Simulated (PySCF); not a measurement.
```xyz
7
charge 0, multiplicity 1
Al   -0.5584   -0.1257   -0.7413
C     0.4166   -0.9025    0.7584
H     0.1290    0.0145   -2.1689
H    -2.0655    0.3515   -0.5678
H     0.0772   -0.5185    1.7239
H     1.4958   -0.7467    0.6813
H     0.2552   -1.9874    0.7767
```

Work out the structure from the coordinates.

Formula CH₅Al. The point group is Cs. Coordination: 1 Al trigonal planar; 1 C tetrahedral.

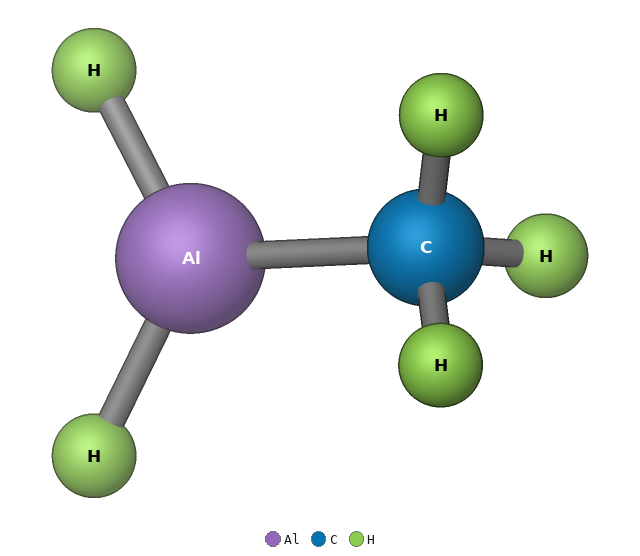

Source: calculation with PySCF.

Run time: the CCSD(T)/def2-TZVPP run behind this (7 atoms in its input) needed 32 s of wall time on 4 threads of AMD EPYC 7B13. The host was shared with other jobs.
